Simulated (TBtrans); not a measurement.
# Electron transmission: Bi chain with one bond drawn out by 1.4 Å

The transmission of a Bi chain with one bond drawn out by 1.4 Å, at zero bias (PBE in SIESTA and TBtrans, SZP basis). The grey steps count the channels that the perfect lead has open at each energy, the most that could pass. Where they leave the plot they lie above its upper end. The atoms stand where they were built, without relaxation. Spin–orbit coupling is left out, which changes the bands of Bi strongly. Both spins are treated alike.

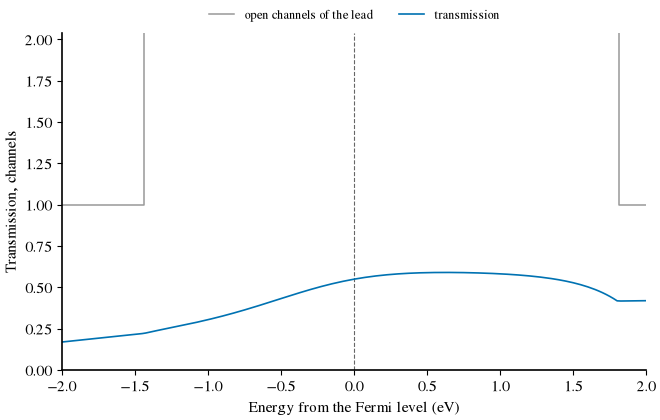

At the Fermi level the lead offers three channels for each spin, of which 0.550 gets through. That makes a conductance of 0.550 G₀ (G₀ = 2e²/h). The leads are straight, evenly spaced chains, which a free chain of such atoms needn't be.

Unless a measurement is named, the values are calculated.

Measured cost: 1.4 s on 2 MPI ranks of Arm Neoverse V2, shared host (TBtrans, transmission, PBE, Bi, 10 atoms, k-mesh 1×1×2, basis SZP, transverse mesh 1×1). The earlier runs whose files it reads are not counted.
